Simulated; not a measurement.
InP

The calculation's input:

```
crystal:
  lattice:
    - [0.0, 2.9798790903, 2.9798790903]
    - [2.9798790903, 0.0, 2.9798790903]
    - [2.9798790903, 2.9798790903, 0.0]
  atoms:
    - { symbol: In, position: [0.0, 0.0, 0.0] }
    - { symbol: P, position: [0.25, 0.25, 0.25] }
kpoints:
  mp_grid: { grid: [12, 12, 12] }
  band_path:
    path:
      - [0.0, 0.0, 0.0]
      - [-0.5, -0.5, 0.0]
      - [-0.375, -0.375, 0.25]
      - [-0.375, 0.0, 0.375]
      - [0.0, 0.0, 0.0]
      - [0.0, 0.0, 0.5]
      - [-0.5, -0.25, 0.25]
      - [-0.5, -0.5, 0.0]
    npoints: 5
scf:
  occupations: { method: fermi_dirac, width: 0.08 }
hamiltonian:
  xc: pbe
  pseudopotentials: { kind: paw_fr }
output:
  forces: true
  stress: true
  eigenvalues: true
  efg: { contact_densities: true }
  write_density: true
  write_potential: true
  elf: true
  volumetric_format: npy
magnetization:
  noncollinear: true
  spin_orbit: true
```

Launched as:

```sh
dft run input.yaml --threads 1 --pin off --max-ram 2048MiB --backend cpu --events-out ev --progress --plain --runs-dir out
```

Below, planes, directions and counts refer to the conventional cell (a = 5.96 Å, b = 5.96 Å, c = 5.96 Å, α = 90.00°, β = 90.00°, γ = 90.00°).

Space group F-43m.

All numbers below come from DFT, PBE, PAW with the program's default frozen-core files, fully relativistic files with spin-orbit coupling.

In a PAW calculation such maps are meaningful between the atoms, not at the nuclei.

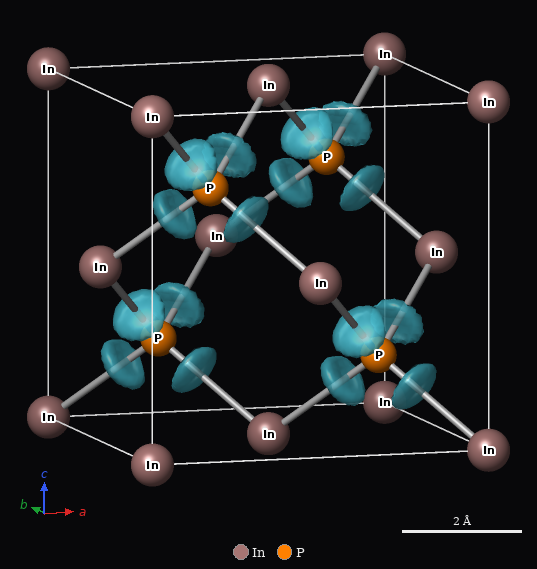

Figure 1. Isosurface of the electron localisation function at 0.85 (cyan), seen slightly off an axis. Core shells and regions of very low density are left out. Sticks mark near contacts.

> Where are the electrons localised?

The surface consists of 16 lobes of the valence shell of P pointing towards In (polar bonds), counted in one cell of 8 atoms. Any copies at cell faces, edges or corners count once. Along the contacts the grid gives the following. In–P (2.58 Å): the ELF peaks at about 0.90 in the valence shell of P, 0.9 Å from its nucleus, and is about 0.55 at the midpoint.

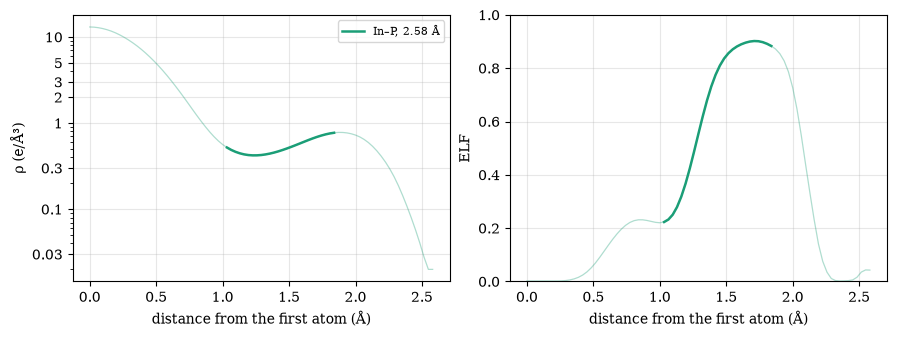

Figure 2. Valence charge density (pseudo) and ELF along straight lines between neighbouring atoms. Thin, pale parts lie inside the atomic spheres.

> What can be read from the curves?

In–P (2.58 Å): ρ at the midpoint is about 0.43 e/Å³; the ELF peaks at about 0.90 in the valence shell of P, 0.9 Å from its nucleus, and is about 0.55 at the midpoint.

Time and hardware: the run behind this (2 atoms in its input) took 40 s of wall time on one thread of Arm Neoverse V1, with a peak memory of 0.6 GiB. The host was shared, so the time is rough. The program was a development build.
